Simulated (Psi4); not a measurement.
**UB2PLYP/aug-cc-pVDZ (density fitting for correlation) run of C3H2N (SMILES C#CC=[N])**

Aim: the vertical electron affinity of C3H2N at UB2PLYP/aug-cc-pVDZ (density fitting for correlation), from 2 runs. 

Program for the calculation: Psi4 1.11.

## (1) Starting point

C3H2N: 6 atoms, total charge 0, spin state doublet. As SMILES, `C#CC=[N]`. Geometry: relaxed at GFN2-xTB.

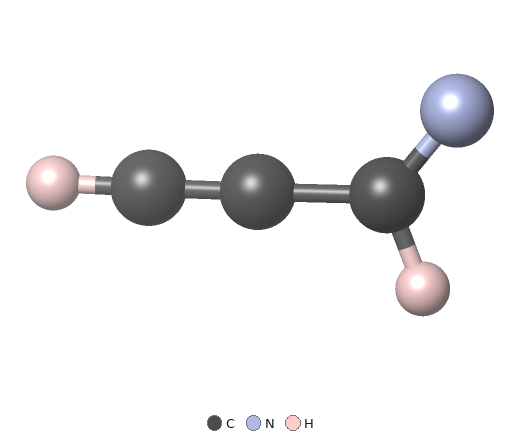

Viewed from a chosen angle; carbon dark grey, nitrogen light blue, hydrogen pink.

## (2) The energy at UB2PLYP/aug-cc-pVDZ (density fitting for correlation)

Contents of job.json:

```json
{
  "schema_name": "qcschema_input",
  "schema_version": 1,
  "molecule": {
    "schema_name": "qcschema_molecule",
    "schema_version": 2,
    "symbols": ["C", "C", "C", "N", "H", "H"],
    "geometry": [1.96072314, -1.05004522, -1.8505332, 0.41502165, -0.22449946, -0.41162014, -1.40669323, 0.72253678, 1.32706017, -2.76546301, -0.4609231, 2.78301856, 3.30036888, -1.79408709, -3.11064038, -1.50393854, 2.80703698, 1.2626961],
    "molecular_charge": 0,
    "molecular_multiplicity": 2,
    "fix_symmetry": "c1"
  },
  "driver": "energy",
  "model": {
    "method": "b2plyp",
    "basis": "aug-cc-pVDZ"
  },
  "keywords": {
    "reference": "uks",
    "puream": true,
    "e_convergence": 1e-09,
    "d_convergence": 1e-08,
    "scf_type": "pk",
    "dft_radial_points": 99,
    "dft_spherical_points": 590,
    "num_frozen_docc": 4,
    "maxiter": 200
  }
}
```

Run with:

```console
$ psi4 --qcschema job.json -n 1 --memory 1600MB
```

stdout (excerpt; [...] marks lines left out):

```text
[...]
  Running in c1 symmetry.
[...]
  Nuclear repulsion =   83.731757524852412
[...]
  Multiplicity = 2
[...]
  Nalpha       = 14
  Nbeta        = 13
[...]
   @UKS iter   2:  -169.74601186702671   -8.82822e-02   2.66400e-03 DIIS/ADIIS
[...]
   @UKS iter  20:  -169.79654045124488   -2.27374e-12   4.51632e-09 DIIS
[...]
   @S^2 Expected:                7.500000000E-01
[...]
```

The result, in JSON:

```text
{
 "driver": "energy",
 "model": {
  "method": "b2plyp",
  "basis": "aug-cc-pVDZ"
 },
 "success": true,
 "return_result": -169.97021549250408,
 "properties": {
  "calcinfo_nbasis": 110,
  "calcinfo_nmo": 110,
  "calcinfo_nalpha": 14,
  "calcinfo_nbeta": 13,
  "calcinfo_natom": 6,
  "nuclear_repulsion_energy": 83.73175752485241,
  "return_energy": -169.97021549250408,
  "scf_one_electron_energy": -393.42790462892935,
  "scf_two_electron_energy": 151.29196273831855,
  "scf_xc_energy": -11.392356085486476,
  "scf_dipole_moment": [0.6543965833195711, 0.4183764099284635, -0.6819197830311361],
  "scf_total_energy": -169.79654045124488,
  "scf_iterations": 20
 }
}
```

Wall time 64 s (1 thread of Intel Xeon Platinum 8259CL at 2.50GHz (Skylake/Cascade Lake), shared host); peak memory 0.55 GiB.

## (3) The singlet anion, same level

Contents of calc.inp:

```
memory 1600 mb

molecule {
  -1 1
  C      1.96072314    -1.05004522    -1.85053320
  C      0.41502165    -0.22449946    -0.41162014
  C     -1.40669323     0.72253678     1.32706017
  N     -2.76546301    -0.46092310     2.78301856
  H      3.30036888    -1.79408709    -3.11064038
  H     -1.50393854     2.80703698     1.26269610
  units au
  symmetry c1
  no_reorient
  no_com
}

set {
  basis                aug-cc-pVDZ
  reference            rks
  puream               true
  e_convergence        1e-09
  d_convergence        1e-08
  scf_type             pk
  dft_radial_points    99
  dft_spherical_points 590
  num_frozen_docc      4
}

energy("b2plyp")
print_variables()
```

Run with:

```console
$ psi4 -i calc.inp -o calc.out -n 1
```

calc.out (excerpt; [...] marks lines left out):

```text
[...]
  Running in c1 symmetry.
[...]
  Nuclear repulsion =   83.731757524852426
[...]
  Multiplicity = 1
[...]
  Nalpha       = 14
  Nbeta        = 14
[...]
   @RKS iter   1:  -169.47763431523018   -6.87273e-01   6.71996e-03 DIIS/ADIIS
[...]
   @RKS iter  13:  -169.81146965031263   -1.94660e-10   1.61278e-08 DIIS
[...]
```

Run time: 34 s. Hardware: 1 thread of Intel Xeon Platinum 8259CL at 2.50GHz (Skylake/Cascade Lake), shared host; peak memory 0.55 GiB.

## (4) Summary of results

Level: UB2PLYP/aug-cc-pVDZ (density fitting for correlation), 4 core orbitals frozen.

```
                                                               quantity          value
                                            doublet C3H2N: total energy  -169.97022 Eh
doublet C3H2N: HOMO energy (SCF part's orbitals) (highest over α and β)       -9.31 eV
 doublet C3H2N: LUMO energy (SCF part's orbitals) (lowest over α and β)       -0.82 eV
                                                    doublet C3H2N: ⟨S²⟩          0.790
                                            singlet anion: total energy  -170.00407 Eh
                       singlet anion: HOMO energy (SCF part's orbitals)       -0.26 eV
                       singlet anion: LUMO energy (SCF part's orbitals)        3.06 eV
                     singlet anion: HOMO–LUMO gap (SCF part's orbitals)        3.32 eV
                      vertical electron affinity (to the singlet anion)       0.921 eV
```

At fixed nuclei the extra electron is bound by 0.92 eV (21.2 kcal/mol).
